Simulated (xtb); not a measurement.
# Run report: CH7FGaN, calculation of the molecule and its ions

CH7FGaN, SMILES [NH3+][GaH2-][CH2]F, computed with GFN1-xTB (xtb 6.7.1).

The geometry was optimised with GFN2-xTB.

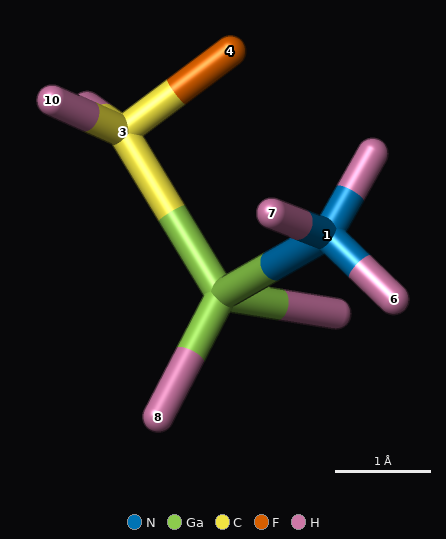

Fig. 1: The input geometry (stick view, seen at a tilt; atoms are numbered from 1 in the order of the input). Sticks mark near contacts. Bond lengths as drawn: C–F 1.43 Å, C–Ga 2.03 Å, C–H 1.09 to 1.10 Å, Ga–H 1.55 Å, Ga–N 2.14 Å and H–N 1.02 Å.

## Results in brief

| quantity | value |
| --- | --- |
| outcome | converged |
| electrons treated | 26 |
| total energy | −15.572884 hartree |
| dispersion energy | −0.002854 hartree |
| basis functions | 36 |
| hardware | 1 thread of Intel Xeon @ 2.70GHz, 189 GiB of memory available, shared host |
| peak memory | 0.071 GiB |

## Notes

Settings noted for this run: method = gfn2-xtb; task = vipea; x = {"accuracy": 1}; geo = {"prev": "A"}.

## Input file (struc.tmol)
```
$coord
     -2.360475799531      1.470377000310      0.867818928212  n
      0.419179048964      0.458220790699     -1.899363727861  ga
      2.612867620736     -1.703493615044      0.379400314041  c
      0.522339198108     -2.981307523255      1.530073448587  f
     -3.025054683040     -0.200178688382      1.568170327259  h
     -3.845044643037      2.441734022890      0.119846430824  h
     -1.659935427871      2.488637025303      2.346000497417  h
      1.245896433966      3.133846216034     -2.778974547091  h
     -1.349396733812     -1.046038999025     -3.676594456288  h
      3.652689420812     -0.851642872585      1.956565737654  h
      3.786954461966     -3.210115562424     -0.412961850014  h
$end
```

## File .CHRG
```
0
```

## File .UHF
```
0
```

Launched with:
```bash
xtb struc.tmol --acc 1 --vipea | tee xtb.out
```

## The program's output
```
* xtb version 6.7.1
   ID    Z sym.   atoms
    1    7 n      1
    2   31 ga     2
    3    6 c      3
    4    9 f      4
    5    1 h      5-11

           -------------------------------------------------
          |                Calculation Setup                |
           -------------------------------------------------

          program call               : xtb struc.tmol --acc 1 --vipea
          coordinate file            : struc.tmol
          omp threads                :                     1

           -------------------------------------------------
          |                 G F N 1 - x T B                 |
           -------------------------------------------------

      * Hamiltonian:
        H0-scaling (s, p, d)           1.850000    2.250000    2.000000
        zeta-weighting                 0.000000
      * Dispersion:
        s8                             2.400000
        a1                             0.630000
        a2                             5.000000
        s9                             0.000000
      * Repulsion:
        kExp                           1.500000
        rExp                           1.000000
      * Coulomb:
        alpha                          2.000000
        third order                    atomic
        anisotropic                    false
      * Halogen bond correction:
        rad-scale                      1.300000
        damping                        0.440000

          ...................................................
          :                      SETUP                      :
          :.................................................:
          :  # basis functions                  36          :
          :  # atomic orbitals                  35          :
          :  # shells                           23          :
          :  # electrons                        26          :
          :  # halogen bonds                     0          :
          :  max. iterations                   250          :
          :  Hamiltonian                  GFN1-xTB          :
          :  restarted?                      false          :
          :  GBSA solvation                  false          :
          :  PC potential                    false          :
          :  electronic temp.          300.0000000     K    :
          :  accuracy                    1.0000000          :
          :  -> integral cutoff          0.2500000E+02      :
          :  -> integral neglect         0.1000000E-07      :
          :  -> SCF convergence          0.1000000E-05 Eh   :
          :  -> wf. convergence          0.2000000E-04 e    :
          :  Broyden damping             0.4000000          :
          :  net charge                          0          :
          :  unpaired electrons                  0          :
          ...................................................

 iter      E             dE          RMSdq      gap      omega  full diag
   1    -15.6187290 -0.156187E+02  0.573E+00    6.85       0.0  T
   2    -15.6743894 -0.556604E-01  0.341E+00    6.62       1.0  T
   3    -15.6762638 -0.187446E-02  0.980E-01    6.06       1.0  T
   4    -15.6763995 -0.135635E-03  0.112E-01    6.05       1.0  T
   5    -15.6764459 -0.464800E-04  0.142E-02    6.10       2.1  T
   6    -15.6764465 -0.575940E-06  0.295E-03    6.11      10.2  T
   7    -15.6764465 -0.299521E-07  0.383E-04    6.11      78.7  T
   8    -15.6764465 -0.269260E-09  0.108E-04    6.11     278.2  T
   9    -15.6764465 -0.249294E-10  0.204E-05    6.11    1481.3  T

   *** convergence criteria satisfied after 9 iterations ***

         #    Occupation            Energy/Eh            Energy/eV
      -------------------------------------------------------------
         1        2.0000           -0.8074121             -21.9708
       ...           ...                  ...                  ...
         7        2.0000           -0.5402624             -14.7013
         8        2.0000           -0.5350922             -14.5606
         9        2.0000           -0.5112433             -13.9116
        10        2.0000           -0.4774371             -12.9917
        11        2.0000           -0.4633325             -12.6079
        12        2.0000           -0.4316244             -11.7451
        13        2.0000           -0.3978504             -10.8261 (HOMO)
        14                         -0.1732151              -4.7134 (LUMO)
        15                         -0.1374897              -3.7413
        16                         -0.1313183              -3.5734
        17                         -0.1129430              -3.0733
        18                         -0.1084645              -2.9515
       ...                                ...                  ...
        35                          0.8918244              24.2678
      -------------------------------------------------------------
                  HL-Gap            0.2246353 Eh            6.1126 eV
             Fermi-level           -0.2855328 Eh           -7.7697 eV

 SCC (total)                   0 d,  0 h,  0 min,  0.011 sec
 SCC setup                      ...        0 min,  0.000 sec (  1.363%)
 Dispersion                     ...        0 min,  0.000 sec (  0.354%)
 classical contributions        ...        0 min,  0.000 sec (  0.168%)
 integral evaluation            ...        0 min,  0.003 sec ( 24.230%)
 iterations                     ...        0 min,  0.003 sec ( 24.352%)
 molecular gradient             ...        0 min,  0.005 sec ( 47.368%)
 printout                       ...        0 min,  0.000 sec (  2.054%)

         :::::::::::::::::::::::::::::::::::::::::::::::::::::
         ::                     SUMMARY                     ::
         :::::::::::::::::::::::::::::::::::::::::::::::::::::
         :: total energy             -15.572884259882 Eh    ::
         :: gradient norm              0.026059809933 Eh/a0 ::
         :: HOMO-LUMO gap              6.112638711551 eV    ::
         ::.................................................::
         :: SCC energy               -15.676446540560 Eh    ::
         :: -> electrostatic           0.038808682035 Eh    ::
         :: repulsion energy           0.106415913121 Eh    ::
         :: dispersion energy         -0.002853632444 Eh    ::
         :: halogen bond corr.         0.000000000000 Eh    ::
         :: add. restraining           0.000000000000 Eh    ::
         :: total charge              -0.000000000000 e     ::
         :::::::::::::::::::::::::::::::::::::::::::::::::::::

           -------------------------------------------------
          |        vertical delta SCC IP calculation        |
           -------------------------------------------------

 iter      E             dE          RMSdq      gap      omega  full diag
   1    -15.1323709 -0.151324E+02  0.152E+00    6.11       0.0  T
   2    -15.0932222  0.391487E-01  0.206E+00    7.34       1.0  T
   3    -15.1541851 -0.609629E-01  0.755E-01    7.23       1.0  T
   4    -15.1556110 -0.142592E-02  0.600E-01    7.65       1.0  T
   5    -15.1608361 -0.522510E-02  0.206E-01    7.62       1.0  T
   6    -15.1612538 -0.417688E-03  0.141E-01    7.61       1.0  T
   7    -15.1615562 -0.302420E-03  0.267E-02    7.61       1.1  T
   8    -15.1614924  0.638454E-04  0.602E-02    7.61       1.0  T
   9    -15.1615695 -0.770896E-04  0.859E-03    7.61       3.5  T
  10    -15.1615710 -0.155298E-05  0.438E-03    7.61       6.9  T
  11    -15.1615713 -0.256109E-06  0.272E-03    7.61      11.1  T
  12    -15.1615714 -0.161840E-06  0.612E-04    7.61      49.3  T
  13    -15.1615714 -0.813163E-08  0.410E-05    7.61     734.8  T
  14    -15.1615714 -0.281819E-10  0.301E-05    7.61    1001.7  T
     SCC iter.                  ...        0 min,  0.004 sec
     gradient                   ...        0 min,  0.005 sec
------------------------------------------------------------------------
empirical IP shift (eV):    4.8455
delta SCC IP (eV):    9.1650
------------------------------------------------------------------------
           -------------------------------------------------
          |        vertical delta SCC EA calculation        |
           -------------------------------------------------

 iter      E             dE          RMSdq      gap      omega  full diag
   1    -15.6583621 -0.156584E+02  0.193E+00    0.22       0.0  T
   2    -15.6823471 -0.239850E-01  0.177E+00    0.93       1.0  T
   3    -15.7181858 -0.358387E-01  0.119E+00    0.43       1.0  T
   4    -15.6557743  0.624115E-01  0.141E+00    0.53       1.0  T
   5    -15.7304939 -0.747196E-01  0.461E-01    0.23       1.0  T
   6    -15.7298765  0.617413E-03  0.248E-01    0.18       1.0  T
   7    -15.7287056  0.117085E-02  0.278E-01    0.22       1.0  T
   8    -15.7284369  0.268735E-03  0.271E-01    0.19       1.0  T
   9    -15.7309092 -0.247227E-02  0.982E-02    0.21       1.0  T
  10    -15.7312282 -0.319023E-03  0.306E-02    0.20       1.0  T
  11    -15.7312627 -0.344843E-04  0.644E-03    0.20       4.7  T
  12    -15.7312636 -0.930785E-06  0.311E-03    0.20       9.7  T
  13    -15.7312638 -0.239811E-06  0.319E-04    0.20      94.6  T
  14    -15.7312638  0.224875E-08  0.288E-04    0.20     104.6  T
  15    -15.7312638 -0.299286E-08  0.139E-04    0.20     217.1  T
  16    -15.7312638 -0.332582E-09  0.849E-05    0.20     354.9  T
     SCC iter.                  ...        0 min,  0.004 sec
     gradient                   ...        0 min,  0.009 sec
------------------------------------------------------------------------
empirical EA shift (eV):    4.8455
delta SCC EA (eV):   -3.3538
------------------------------------------------------------------------
           -------------------------------------------------
          |                Property Printout                |
           -------------------------------------------------

    * Orbital Energies and Occupations

         #    Occupation            Energy/Eh            Energy/eV
      -------------------------------------------------------------
         1        2.0000           -0.6253827             -17.0175
         2        2.0000           -0.5707690             -15.5314
         3        2.0000           -0.4239216             -11.5355
         4        2.0000           -0.3736974             -10.1688
         5        2.0000           -0.3634655              -9.8904
         6        2.0000           -0.3594002              -9.7798
         7        2.0000           -0.3563690              -9.6973
         8        2.0000           -0.3537323              -9.6255
         9        2.0000           -0.3280090              -8.9256
        10        2.0000           -0.2839253              -7.7260
        11        2.0000           -0.2615960              -7.1184
        12        2.0000           -0.2575090              -7.0072
        13        2.0000           -0.2175772              -5.9206
        14        0.9795            0.0474908               1.2923 (HOMO)
        15        0.0205            0.0548361               1.4922 (LUMO)
        16                          0.0675706               1.8387
        17                          0.0737114               2.0058
        18                          0.0822147               2.2372
        19                          0.1053157               2.8658
        20                          0.1180831               3.2132
        21                          0.1317992               3.5864
        22                          0.1373463               3.7374
        23                          0.1659974               4.5170
        24                          0.1977659               5.3815
        25                          0.2150440               5.8516
       ...                                ...                  ...
        35                          1.0638711              28.9494
      -------------------------------------------------------------
                  HL-Gap            0.0073453 Eh            0.1999 eV
             Fermi-level           -0.0169399 Eh           -0.4610 eV

  Mulliken/CM5 charges         n(s)   n(p)   n(d)
     1n    -0.32545 -0.90328   1.461  3.864  0.000
     2ga   -0.05967 -0.15966   1.272  1.488  0.300
     3c     0.07920  0.00539   1.082  2.839  0.000
     4f    -0.32469 -0.35208   1.825  5.500  0.000
     5h     0.11853  0.30339   0.881  0.000  0.000
     6h    -0.00077  0.18214   1.001  0.000  0.000
     7h     0.01660  0.19943   0.983  0.000  0.000
     8h    -0.18505 -0.12646   1.185  0.000  0.000
     9h    -0.16547 -0.10538   1.165  0.000  0.000
    10h    -0.06704 -0.01215   1.067  0.000  0.000
    11h    -0.08620 -0.03135   1.086  0.000  0.000

Wiberg/Mayer (AO) data.
largest (>0.10) Wiberg bond orders for each atom

 ---------------------------------------------------------------------------
     #   Z sym  total        # sym  WBO       # sym  WBO       # sym  WBO
 ---------------------------------------------------------------------------
     1   7 n    3.364 --     5 h    0.932     7 h    0.917     6 h    0.913
                             2 ga   0.539
     2  31 ga   3.540 --     9 h    0.875     8 h    0.854     3 c    0.802
                             1 n    0.539     4 f    0.121     6 h    0.101
     3   6 c    3.683 --    10 h    0.952    11 h    0.951     4 f    0.826
                             2 ga   0.802
     4   9 f    1.012 --     3 c    0.826     2 ga   0.121
     5   1 h    1.113 --     1 n    0.932
     6   1 h    1.267 --     1 n    0.913     2 ga   0.101     7 h    0.100
     7   1 h    1.254 --     1 n    0.917     6 h    0.100
     8   1 h    0.970 --     2 ga   0.854
     9   1 h    0.975 --     2 ga   0.875
    10   1 h    1.117 --     3 c    0.952
    11   1 h    1.146 --     3 c    0.951
 ---------------------------------------------------------------------------

Topologies differ in total number of bonds
Writing topology from bond orders to xtbtopo.mol

 dipole moment from electron density (au)
     X       Y       Z
  -0.2877  -0.0403   1.1863  total (Debye):    3.104

           -------------------------------------------------
          | TOTAL ENERGY              -15.627701558227 Eh   |
          | GRADIENT NORM               0.054877015870 Eh/α |
          | HOMO-LUMO GAP               0.199874580156 eV   |
           -------------------------------------------------

------------------------------------------------------------------------
------------------------------------------------------------------------
 total:
 *  cpu-time:     0 d,  0 h,  0 min,  0.042 sec
 * ratio c/w:     0.907 speedup
 SCF:
 *  cpu-time:     0 d,  0 h,  0 min,  0.034 sec
 * ratio c/w:     0.890 speedup
```

## Standard error
```
normal termination of xtb
```
